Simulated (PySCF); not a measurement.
## C4H9N: NMR shielding calculation

C4H9N, SMILES CC1(C)CN1, computed with GIAO KT2/pcSseg-1 NMR shielding, non-relativistic, gas phase (PySCF 2.14.0).

The geometry comes from this level: GFN2-xTB, MD frame at 1456.5 fs, 450 K. Figures and captions count atoms from 1; the log counts them from 0 in places.

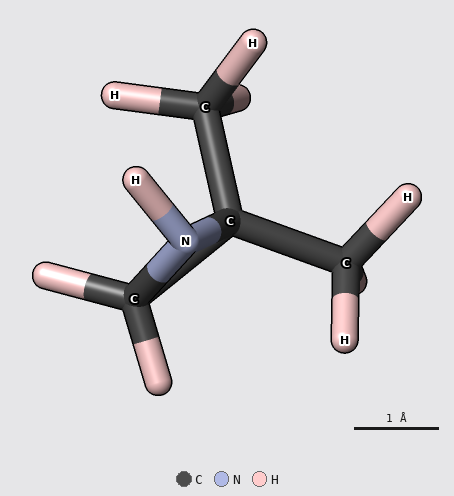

Fig. 1: The structure as given in the input (stick view, seen at a tilt). Bond lengths as drawn: C–C 1.50 to 1.56 Å, C–H 1.04 to 1.19 Å, C–N 1.40 to 1.43 Å and H–N 1.03 Å.

### Results in brief

- outcome: converged
- total energy: −216.138979 hartree
- HOMO: −5.44 eV
- LUMO: 0.27 eV
- dipole moment: 1.41 D
- isotropic shielding, C: 147.3 to 152.4 ppm
- isotropic shielding, N: 212.4 ppm
- isotropic shielding, H: 27.9 to 31.6 ppm
- hardware: 1 CPU thread, shared host
- wall time: 17 s
- peak memory: 0.61 GiB

### Input file
```
{"job": {"kind": "nmr", "xc": "KT2", "basis": "pcSseg-1", "pop": false}, "charge": 0, "multiplicity": 1}
C     -0.990184    -2.244172     0.001311
C     -0.714277    -1.942958    -1.452173
C      0.751796    -2.278053    -1.859798
C     -1.765382    -2.112722    -2.509588
N     -1.340641    -0.837475    -2.028755
H     -0.921750    -3.269718     0.174375
H     -0.291778    -1.535136     0.622367
H     -2.052803    -1.854152     0.043104
H      0.790134    -2.329181    -2.946325
H      1.358054    -1.357453    -1.414407
H      1.162616    -3.175802    -1.426744
H     -1.477708    -2.536204    -3.556818
H     -2.688705    -2.368757    -2.105638
H     -0.798084    -0.307983    -2.728343
```

The first line tells a small driver script what to run in PySCF; the rest is the geometry in Å.

Command:
```bash
OMP_NUM_THREADS=1 python <driver script> task.json out
```

### The program's output
```
coarse grid: 10992 points
cycle   1  E = -216.0809917511  dE =  4.281e-01  |g| = 4.934e-01  |ddm| = 3.174e+00
cycle   2  E = -216.0014868845  dE =  7.950e-02  |g| = 7.428e-01  |ddm| = 1.331e+00
cycle   3  E = -216.1488337548  dE = -1.473e-01  |g| = 7.640e-02  |ddm| = 8.515e-01
cycle   4  E = -216.1498929840  dE = -1.059e-03  |g| = 3.268e-02  |ddm| = 9.692e-02
cycle   5  E = -216.1501371489  dE = -2.442e-04  |g| = 5.115e-03  |ddm| = 3.370e-02
cycle   6  E = -216.1501413762  dE = -4.227e-06  |g| = 2.767e-03  |ddm| = 7.597e-03
final grid: 104176 points
cycle   7  E = -216.1389292943  dE = -2.070e-04  |g| = 1.420e-02  |ddm| = 5.370e-02
cycle   8  E = -216.1388667735  dE =  6.252e-05  |g| = 2.089e-02  |ddm| = 3.141e-02
cycle   9  E = -216.1389786090  dE = -1.118e-04  |g| = 1.951e-03  |ddm| = 2.098e-02
cycle  10  E = -216.1389793580  dE = -7.489e-07  |g| = 6.918e-04  |ddm| = 2.322e-03
cycle  11  E = -216.1389794713  dE = -1.133e-07  |g| = 9.481e-05  |ddm| = 6.567e-04
cycle  12  E = -216.1389794727  dE = -1.419e-09  |g| = 5.475e-05  |ddm| = 1.393e-04
cycle  13  E = -216.1389794734  dE = -6.788e-10  |g| = 6.141e-06  |ddm| = 4.912e-05
```

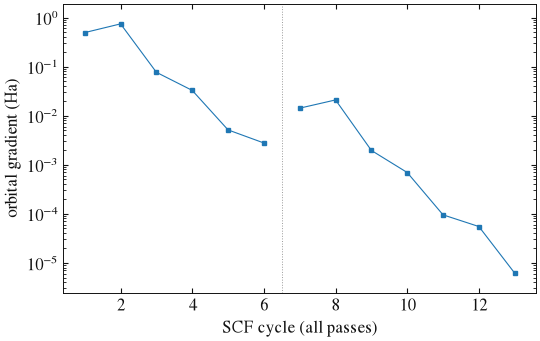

Fig. 2: Convergence of the self-consistent field: orbital gradient against the SCF cycle. The dotted line marks the change from a coarse to the final integration grid. The first 6 cycles use a coarse grid, the final grid takes over at cycle 7, and the field converges after 13 cycles in all.

```
converged SCF energy = -216.1389794734

GIAO shielding tensors (ppm)
atom      isotropic    diamagn.    paramagn.     s11        s22        s33       span
  0 C      149.365     247.484     -98.119    128.099    144.133    175.863     47.764
  1 C      152.360     244.924     -92.564    110.685    142.783    203.612     92.927
  2 C      147.265     249.015    -101.750    122.958    138.095    180.743     57.785
  3 C      149.730     262.737    -113.007    123.514    131.085    194.592     71.078
  4 N      212.421     312.739    -100.318    141.422    236.260    259.581    118.159
  5 H       30.455      30.632      -0.177     26.793     28.229     36.344      9.552
  6 H       27.954      30.440      -2.486     24.893     25.740     33.229      8.336
  7 H       29.785      30.270      -0.485     25.054     27.938     36.363     11.309
  8 H       30.645      30.823      -0.178     25.851     28.821     37.262     11.412
  9 H       27.850      30.394      -2.544     24.157     26.109     33.284      9.126
 10 H       29.729      29.740      -0.011     26.234     27.605     35.348      9.114
 11 H       28.347      29.519      -1.172     23.299     26.648     35.095     11.796
 12 H       31.554      33.472      -1.918     24.938     29.369     40.355     15.416
 13 H       31.127      31.982      -0.855     25.103     26.604     41.674     16.570
```

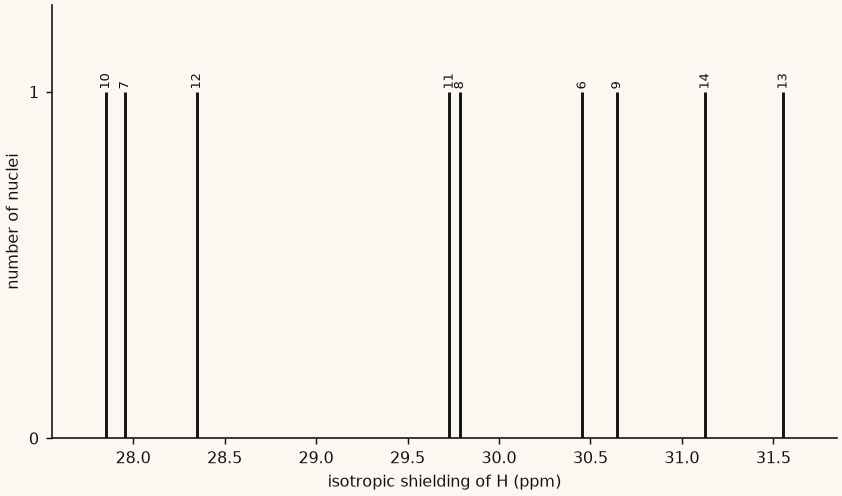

Fig. 3: Isotropic shieldings of the hydrogen nuclei in this fixed geometry, labelled by atom number; shielding grows to the right, so chemical shift grows to the left. The least shielded is H10 (27.9 ppm), the most shielded H13 (31.6 ppm).

Hardware used: one thread of Intel Xeon at 2.6 GHz. The machine was shared with other jobs.
